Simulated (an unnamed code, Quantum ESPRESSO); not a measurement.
# germanene, 1 layer: simulated STM images, part 3 of 3

Wanted: constant-height and constant-current maps of germanene, 1 layer.

Quantum ESPRESSO 7.5; plane-wave DFT, LDA, GBRV ultrasoft pseudopotentials; geometry and cross-check by the unnamed code with PAW datasets.

So far. Step 4 (Potential by pp.x): The vacuum is flat to 0.1 meV/Å, so its level is well defined. Inside the slab the curve depends on the local part of the pseudopotentials; only the vacuum level has a meaning of its own.

## 10. The same in the unnamed code

As a check, the same structure is run in the unnamed code.

Level of this step: plane-wave DFT, PBE, unnamed-code PAW (unnamed code).

Contents of input.yaml:

```yaml
crystal:
  lattice:
    - [4.06, 0.0, 0.0]
    - [-2.03, 3.5160631394, 0.0]
    - [0.0, 0.0, 16.69]
  atoms:
    - { symbol: Ge, position: [0.6666666667, 0.3333333333, 0.4798320918] }
    - { symbol: Ge, position: [0.3333333333, 0.6666666667, 0.5201679082] }
kpoints:
  mp_grid: { grid: [18, 18, 1] }
hamiltonian:
  xc: pbe
scf:
  occupations: { method: fermi_dirac, width: 0.05 }
  convergence: { dr2_threshold: 1.0e-08 }
output:
  band_densities:
    - { e_range: [-1.0, 0.0] }
    - { e_range: [0.0, 1.0] }
    - { e_range: [-0.3, 0.0] }
    - { e_range: [0.0, 2.2] }
  write_potential: true
  write_density: true
  volumetric_format: npy
```

Command:

```console
> dft run input.yaml --threads 2 --pin off --max-ram 4096MiB --backend cpu --events-out ev --progress --plain --runs-dir out
```

Numbers of over 12 decimals in the logs are rounded to 6 here.

The program printed:

```text
[...]
Crystal: 2 atoms, lattice volume = 238.253 Å³
Basis set: ecut = 420 eV, 4651 PW (Γ)
Bands: 18, of which v1, the nominal top of the filled ones, is band 14 counted from 1 (13 counted from 0)
Symmetry: 12 space group operations
[...]
k-points: 37 of 324
[...]
SCF iter   1: F=—  HF=-8589.012380 eV  |F-HF|=—  |Δ(HF+E_count)|=         —  Δρ=1.00e-3  dr2=3.46e-3  ethr=1.77e-3  ⟨swp⟩=6.3  Hψ=3429  notcnv=0
[...]
SCF iter   8: F=-8589.012154 eV  HF=-8589.012154 eV  |F-HF|=1.13e-10  |Δ(HF+E_count)|=   1.20e-8  Δρ=2.48e-7  dr2=8.02e-11  ethr=3.57e-11  ⟨swp⟩=3.8  Hψ=1849  notcnv=0
SCF 1 converged in 8 iterations: F = -8589.012154 eV  dr2 = 8.02e-11
[...]
NSCF: frozen V_eff on 7 k-points
WARN: The output density's exchange-correlation potential varies sharply where the density is thin. Do not read a vacuum level from v_tot or v_xc, or from such a field of the output density. On a cell that repeats whose density bears no net charge and no dipole along the vacuum's axis use v_es (v_loc + v_h of the components); under efield.dipole_correction with no amplitude use v_es + v_field, which holds any externa [...]
SCF converged after 8 iterations
Free energy (F): -8589.012154 eV
[...]
Internal energy: -8589.011226 eV  (E = F + TS)
E sigma→0 (E₀):  -8589.011690 eV
Entropy (-TS):   -0.000929 eV (-0.464 meV/atom)
Fermi energy:    -2.039635 eV
[...]
--- Band table (eV; the first three rows and the last of 37) ---
  k-point 0: bands = [... 10 lower, -13.2645, -5.5498, -2.5554, -2.5554, -1.6704, 0.2985, 1.7704, 1.7704]
  k-point 1: bands = [... 10 lower, -13.2312, -5.5758, -3.0635, -2.6269, -1.1505, 0.3143, 1.7133, 1.9002]
  k-point 2: bands = [... 10 lower, -13.1317, -5.7022, -3.7202, -2.8154, -0.4838, 0.3521, 1.6732, 2.2595]
  k-point 36: bands = [... 10 lower, -10.2728, -10.2728, -5.7429, -2.0394, -2.0394, 2.3789, 4.0705, 4.0705]
--- Band densities, each state counted as filled ---
  window                                       electrons  max residual (eV)  cut levels
  e_range: [-1, 0]                              0.555556             1.6e-5           0
  e_range: [0, 1]                               0.728395             1.4e-4           0
  e_range: [-0.3, 0]                            0.024691             1.6e-5           0
  e_range: [0, 2.2]                             2.228395             3.9e-4           0
```

The job ended after 3.6 s (2 threads of Intel Xeon Platinum 8488C (Sapphire Rapids), shared host; peak memory 0.58 GiB; 7 s of CPU time).

Read from the output:

| Quantity | Value |
| --- | --- |
| free energy | -8589.0122 eV |
| energy at zero smearing | -8589.0117 eV |
| smearing term TS | 9.29e-4 eV |
| Fermi energy | -2.040 eV |
| corrugation, -1 to 0 eV, current set at 3.5 Å | 1.286 Å |
| decay constant κ of the states from -1 to 0 eV (the density falls as exp(−2κz)) | 1.426 Å⁻¹ |
| apparent barrier height (κ/0.512)², -1 to 0 eV | 7.744 eV |
| corrugation, 0 to 1 eV, current set at 2.5 Å | 0.8472 Å |
| corrugation, 0 to 1 eV, current set at 3.5 Å | 0.8038 Å |
| decay constant κ of the states from 0 to 1 eV (the density falls as exp(−2κz)) | 1.280 Å⁻¹ |
| apparent barrier height (κ/0.512)², 0 to 1 eV | 6.246 eV |
| decay constant κ of the states from -0.3 to 0 eV (the density falls as exp(−2κz)) | 1.438 Å⁻¹ |
| apparent barrier height (κ/0.512)², -0.3 to 0 eV | 7.884 eV |
| corrugation, 0 to 2.2 eV, current set at 2.5 Å | 0.8793 Å |

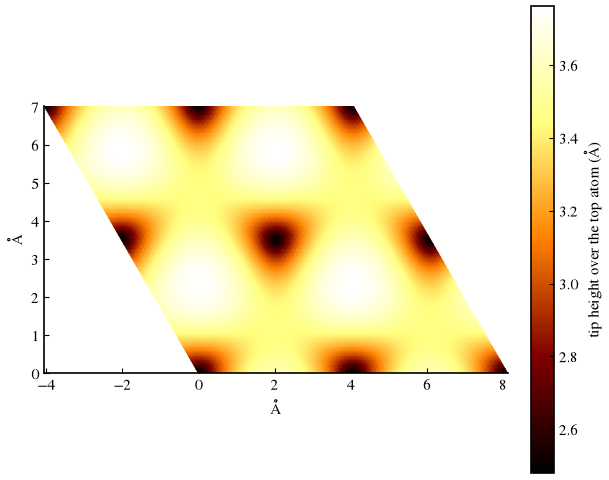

Tip height over the top atom over a1 and a2. Window -1 to 0 eV about the Fermi level; constant current, set by the mean density at 3.5 Å. The cell is repeated, with its origin at the lower left corner.

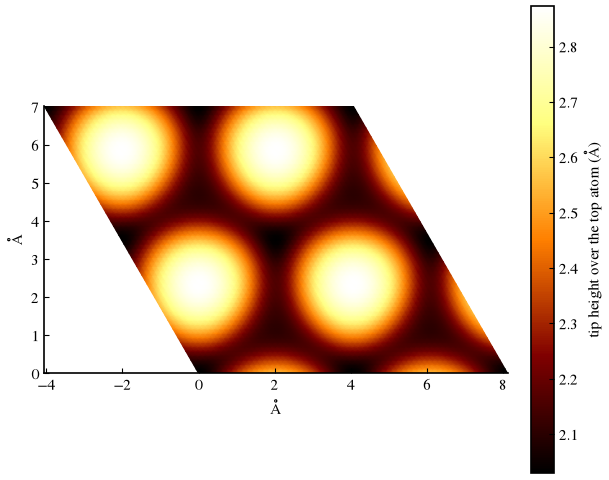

Tip height over the top atom over a1 and a2. Window 0 to 1 eV about the Fermi level; constant current, set by the mean density at 2.5 Å. The cell is repeated, with its origin at the lower left corner.

## 11. Self-consistent run, with diagonalization = rmm-davidson

A sensitivity test on the input.

Level of this step: plane-wave DFT, LDA, GBRV ultrasoft pseudopotentials (Quantum ESPRESSO 7.5).

Contents of scf.w0.in:

```
&control
  prefix = 'scf.w0'
  outdir = './out'
  pseudo_dir = './pseudo'
  calculation = 'scf'
  tprnfor = .true.
/
&system
  ibrav = 0
  nat = 2
  ntyp = 1
  ecutwfc = 40
  ecutrho = 200
  occupations = 'smearing'
  smearing = 'gaussian'
  degauss = 0.01
/
&electrons
  conv_thr = 1e-07
  mixing_beta = 0.4
  electron_maxstep = 120
  mixing_mode = 'local-TF'
  diagonalization = 'rmm-davidson'
/
ATOMIC_SPECIES
  Ge  72.6300  ge_lda_v1.4.uspp.F.UPF
CELL_PARAMETERS angstrom
  4.06000000002031 0.00000000000000 0.00000000000000
  -2.03000000001016 3.51606313938241 0.00000000000000
  0.00000000000000 0.00000000000000 16.69000000000000
ATOMIC_POSITIONS crystal
  Ge  0.666666666667 0.333333333333 0.479832091835
  Ge  0.333333333333 0.666666666667 0.520167908165
K_POINTS automatic
  12 12 1 0 0 0
```

Command:

```console
> OMP_NUM_THREADS=1 mpirun -n 2 pw.x -nk 2 -in scf.w0.in > scf.w0.out
```

The program printed:

```text
[banner, memory and clock lines left out]
Program PWSCF v.7.5 starts
[citation notice left out]

[...]
Message from routine setup:
[...]
bravais-lattice index     =            0
     lattice parameter (alat)  =       7.6723  a.u.
     unit-cell volume          =    1607.8134 (a.u.)^3
     number of atoms/cell      =            2
     number of atomic types    =            1
     number of electrons       =        28.00
     number of Kohn-Sham states=           18
     kinetic-energy cutoff     =      40.0000  Ry
     charge density cutoff     =     200.0000  Ry
     scf convergence threshold =      1.0E-07
     mixing beta               =       0.4000
     number of iterations used =            8  local-TF  mixing
     Exchange-correlation=  SLA  PZ   NOGX NOGC
                           (   1   1   0   0   0   0   0)

[...]
PseudoPot. # 1 for Ge read from file:
     ./pseudo/ge_lda_v1.4.uspp.F.UPF
     Pseudo is Ultrasoft + core correction, Zval = 14.0
     Generated by new atomic code, or converted to UPF format
     Using radial grid of  873 points,  6 beta functions with:
                l(1) =   0
                l(2) =   0
                l(3) =   1
                l(4) =   1
                l(5) =   2
                l(6) =   2
     Q(r) pseudized with  8 coefficients,  rinner =    1.400   1.400   1.400
                                                       1.400   1.400

     atomic species   valence    mass     pseudopotential
     Ge               14.00    72.63000     Ge( 1.00)

     12 Sym. Ops., with inversion, found

[...]
number of k points=    19  Gaussian smearing, width (Ry)=  0.0100
[...]
Dense  grid:    76845 G-vectors     FFT dimensions: (  36,  36, 144)

     Smooth grid:    55087 G-vectors     FFT dimensions: (  32,  32, 128)

     Initial potential from superposition of free atoms

     starting charge      27.9986, renormalised to      28.0000

     negative rho (up, down):  2.873E-04 0.000E+00
     Starting wfcs are   18 randomized atomic wfcs

     Self-consistent Calculation

     iteration #  1     ecut=    40.00 Ry     beta= 0.40
     Davidson diagonalization with overlap
     ethr =  1.00E-02,  avg # of iterations =  3.8

     Threshold (ethr) on eigenvalues was too large:
     Diagonalizing with lowered threshold

     Davidson diagonalization with overlap
     ethr =  1.20E-04,  avg # of iterations =  3.3

     negative rho (up, down):  3.645E-07 0.000E+00

     total energy              =    -426.08418056 Ry
     estimated scf accuracy    <       0.03678498 Ry

     iteration #  2     ecut=    40.00 Ry     beta= 0.40
[...]
total energy              =    -426.07545598 Ry
     estimated scf accuracy    <       0.02103540 Ry

     iteration #  3     ecut=    40.00 Ry     beta= 0.40
     RMM-DIIS diagonalization
[...]
total energy              =    -426.07645389 Ry
     estimated scf accuracy    <       0.00234660 Ry

     iteration #  4     ecut=    40.00 Ry     beta= 0.40
     RMM-DIIS diagonalization
[...]
total energy              =    -426.07636951 Ry
     estimated scf accuracy    <       0.00102495 Ry

     iteration #  5     ecut=    40.00 Ry     beta= 0.40
[...]
c_bands:  1 eigenvalues not converged
[...]
negative rho (up, down):  3.332E-04 0.000E+00

[...]
total energy              =    -426.07611755 Ry
     estimated scf accuracy    <       0.00061849 Ry

     iteration #  6     ecut=    40.00 Ry     beta= 0.40
     RMM-DIIS diagonalization
[...]
negative rho (up, down):  5.281E-05 0.000E+00

[...]
total energy              =    -426.07618896 Ry
     estimated scf accuracy    <       0.00017356 Ry

     iteration #  7     ecut=    40.00 Ry     beta= 0.40
     RMM-DIIS diagonalization
[...]
negative rho (up, down):  1.595E-03 0.000E+00

[...]
total energy              =    -426.07632936 Ry
     estimated scf accuracy    <       0.00012842 Ry

     iteration #  8     ecut=    40.00 Ry     beta= 0.40
     RMM-DIIS diagonalization
[...]
negative rho (up, down):  3.655E-04 0.000E+00

[...]
total energy              =    -426.07632981 Ry
     estimated scf accuracy    <       0.00001565 Ry

     iteration #  9     ecut=    40.00 Ry     beta= 0.40
     RMM-DIIS diagonalization
[...]
negative rho (up, down):  1.079E-04 0.000E+00

[...]
total energy              =    -426.07633925 Ry
     estimated scf accuracy    <       0.00000516 Ry

     iteration # 10     ecut=    40.00 Ry     beta= 0.40
[...]
negative rho (up, down):  4.941E-05 0.000E+00

[...]
total energy              =    -426.07633956 Ry
     estimated scf accuracy    <       0.00000047 Ry

     iteration # 11     ecut=    40.00 Ry     beta= 0.40
     RMM-DIIS diagonalization
[...]
negative rho (up, down):  6.152E-05 0.000E+00

[...]
End of self-consistent calculation

          k = 0.0000 0.0000 0.0000 (  6957 PWs)   bands (ev):

   -26.9414 -26.9414 -26.8881 -26.8881 -26.8742 -26.8032 -26.7162 -26.7162
   -26.6891 -26.6891 -13.5985  -5.8813  -2.8351  -2.8351  -2.0979   0.0213
     1.4659   1.4659

          k = 0.0000 0.0962 0.0000 (  6893 PWs)   bands (ev):

   -26.9447 -26.9447 -26.8897 -26.8838 -26.8702 -26.8003 -26.7242 -26.7240
   -26.6833 -26.6813 -13.5238  -5.9583  -3.7198  -2.9897  -1.1840   0.0534
     1.3560   1.7497

[...]
the Fermi energy is    -2.3275 ev

!    total energy              =    -426.07633967 Ry
     estimated scf accuracy    <       0.00000003 Ry
     smearing contrib. (-TS)   =      -0.00015899 Ry
     internal energy E=F+TS    =    -426.07618068 Ry

     The total energy is F=E-TS. E is the sum of the following terms:
     one-electron contribution =   -1054.89577095 Ry
     hartree contribution      =     542.38392340 Ry
     xc contribution           =    -114.32888811 Ry
     ewald contribution        =     200.76455498 Ry

     convergence has been achieved in  11 iterations

     negative rho (up, down):  6.152E-05 0.000E+00

     Forces acting on atoms (cartesian axes, Ry/au):

     atom    1 type  1   force =     0.00000000    0.00000000    0.00954276
     atom    2 type  1   force =     0.00000000    0.00000000   -0.00954276

     Total force =     0.013496     Total SCF correction =     0.000532

[...]
```

Beside the run it was changed from:

| quantity | this run | unchanged run | difference |
| --- | --- | --- | --- |
| free energy (eV) | -5797.064 | -5797.064 | -2.7e-7 |
| SCF iterations | 11 | 10 |  |

The free energy moves by -0.00014 meV an atom.

## 12. SCF with pw.x, with input_dft = r2scam

One more run, with a changed input.

Contents of scf.bad.in:

```
&control
  prefix = 'scf.bad'
  outdir = './out'
  pseudo_dir = './pseudo'
  calculation = 'scf'
  tprnfor = .true.
/
&system
  ibrav = 0
  nat = 2
  ntyp = 1
  ecutwfc = 40
  ecutrho = 200
  occupations = 'smearing'
  smearing = 'gaussian'
  degauss = 0.01
  input_dft = 'r2scam'
/
&electrons
  conv_thr = 1e-07
  mixing_beta = 0.4
  electron_maxstep = 75
  mixing_mode = 'local-TF'
/
ATOMIC_SPECIES
  Ge  72.6300  ge_lda_v1.4.uspp.F.UPF
CELL_PARAMETERS angstrom
  4.06000000002031 0.00000000000000 0.00000000000000
  -2.03000000001016 3.51606313938241 0.00000000000000
  0.00000000000000 0.00000000000000 16.69000000000000
ATOMIC_POSITIONS crystal
  Ge  0.666666666667 0.333333333333 0.479832091835
  Ge  0.333333333333 0.666666666667 0.520167908165
K_POINTS automatic
  12 12 1 0 0 0
```

Command:

```console
> OMP_NUM_THREADS=1 mpirun -n 2 pw.x -nk 2 -in scf.bad.in > scf.bad.out
```

The program printed:

```text
[banner, memory and clock lines left out]
Program PWSCF v.7.5 starts

          URL

 %%%%%%%%%%%%%%%%%%%%%%%%%%%%%%%%%%%%%%%%%%%%%%%%%%%%%%%%%%%%%%%%%%%%%%%%%%%%%%
     Error in routine set_dft_from_name (1):
     R2SCAM: unrecognized dft
 %%%%%%%%%%%%%%%%%%%%%%%%%%%%%%%%%%%%%%%%%%%%%%%%%%%%%%%%%%%%%%%%%%%%%%%%%%%%%%

     stopping ...
[the rest left out]
```

The input was rejected at the start.

The program's message: “Error in routine set_dft_from_name (1): R2SCAM: unrecognized dft”

The change that led to it: system.input_dft = "r2scam".

The message: “set_dft_from_name (1): R2SCAM: unrecognized dft”. input_dft takes only names from the program's list.

## 13. Summary of results

```yaml
corrugation_minus_1_to_0_ev_current_set_at_3p5_a: 1.19 Å
corrugation_0_to_1_ev_current_set_at_2p5_a: 0.80 Å
corrugation_0_to_1_ev_current_set_at_3p5_a: 0.75 Å
corrugation_0_to_2p2_ev_current_set_at_2p5_a: 0.83 Å
corrugation_0_to_2p2_ev_current_set_at_3p5_a: 0.80 Å
work_function: 4.73 eV
```

The largest range of heights, 1.19 Å, belongs to the window -1 to 0 eV. For filled states (-1 to 0 eV) the brightest point lies 0.0 Å, in the plane, from a top Ge atom, and the map's contrast (largest over least) is 36. For empty states (0 to 1 eV) the brightest point lies 0.0 Å, in the plane, from a top Ge atom, and the map's contrast (largest over least) is 7.9. A free electron at the Fermi level would decay with κ = 0.512 √4.73 = 1.11 1/Å; the first window decays with 1.42 1/Å, as deeper states and momentum along the surface both add to κ. Corrugations from the two codes differ by at most 0.10 Å; the cause was not traced. The unnamed code ran under PBE. The images are Tersoff-Hamann maps for an s-wave tip at heights below those of a real microscope, with no tip-induced band bending.

[Logs are printed without paths, hosts, clocks, repeated set-up lines and the standing remarks that a program may print on its own settings, such as how far it seeks lower states.]

[Hosts, paths, dates, database ids (printed as entryN), source tags and the programs' standing remarks are cut or masked in the printed files.]

[Maps of the electrostatic potential energy from the unnamed code leave out the sawtooth potential of an applied field or a dipole correction, so their vacuum need not be flat; planar profiles and work functions include it.]
